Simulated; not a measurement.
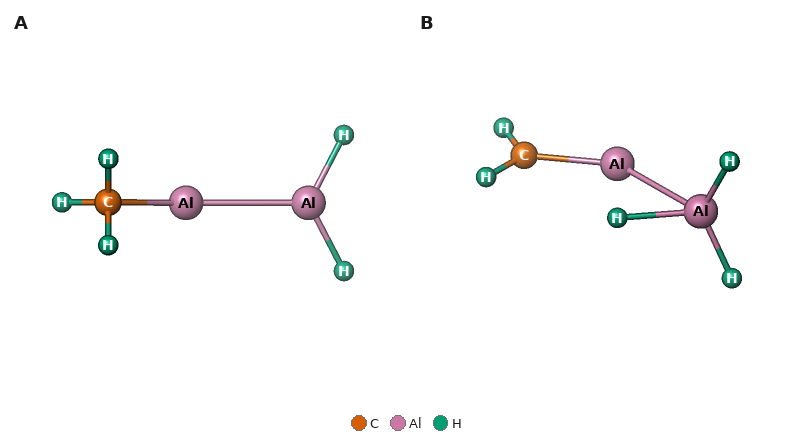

2 stationary structures of one formula. Charge 0, doublet. Geometries: PBE0-D4/def2-TZVP. Electronic energies: B3LYP-D4/def2-TZVPP, without zero-point energy. No frequency run is at hand to confirm each as a minimum. Each is one conformer, not always the lowest.

> Which is lowest in energy, and by how much?

A is lowest (Cs); B lies 1.268 eV above it (Cs).

Two timed runs behind this (B3LYP-D4/def2-TZVPP; inputs of 8 atoms) needed 4.8 s of wall time each, on 2 threads of Arm Neoverse V2. The hosts were shared with other jobs. The program was a development build.
